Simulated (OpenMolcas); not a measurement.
# C3H11AlO (SMILES C[Al-](C)(C)[OH2+]): the HOMO–LUMO gap, rung by rung

C3H11AlO: 16 atoms, total charge 0, spin state singlet. As SMILES, `C[Al-](C)(C)[OH2+]`. The coordinates come from a PBE0-D4/def2-TZVP relaxation. This is one conformer, not always the lowest.

Quantity: the HOMO–LUMO gap, in eV. The values are calculated.

| level | kind | program | value (eV) | CPU time |
| --- | --- | --- | --- | --- |
| SVWN5/6-31G* (spherical functions) | LDA | OpenMolcas | 4.65 | 96 s |
| BLYP/6-31G* (spherical functions) | GGA | OpenMolcas | 4.52 | 1.9 min |
| revPBE/6-31G* (spherical functions) | GGA | OpenMolcas | 4.79 | 1.8 min |
| M06-L/6-31G* (spherical functions) | meta-GGA | OpenMolcas | 5.79 | 2.1 min |
| TPSS/6-31G* (spherical functions) | meta-GGA | OpenMolcas | 5.10 | 2.1 min |
| r2SCAN/6-31G* (spherical functions) | meta-GGA | OpenMolcas | 5.68 | 2.1 min |
| BHLYP/6-31G* (spherical functions) | global hybrid | OpenMolcas | 9.04 | 1.9 min |
| M06-2X/6-31G* (spherical functions) | hybrid meta-GGA | OpenMolcas | 8.93 | 2.1 min |

The values span 4.52 to 9.04 eV. Orbital gaps aren't excitation energies; they tend to grow with the share of exact exchange. Times are those of the runs behind each value, whatever else they computed, on shared processors: orders of magnitude only.

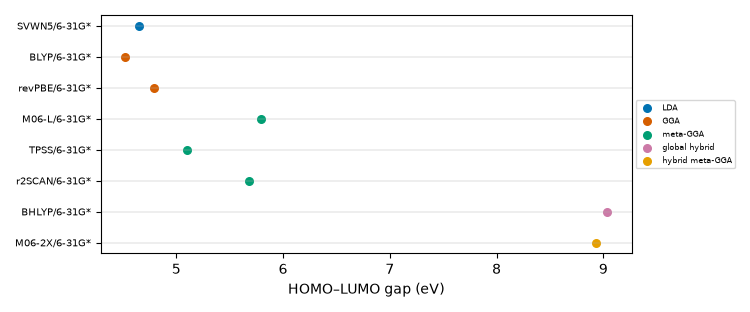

The values of the table, level by level.

Hardware used for the timed runs behind this: one thread of AMD EPYC 7R43 (Zen 3). The hosts were shared with other jobs.
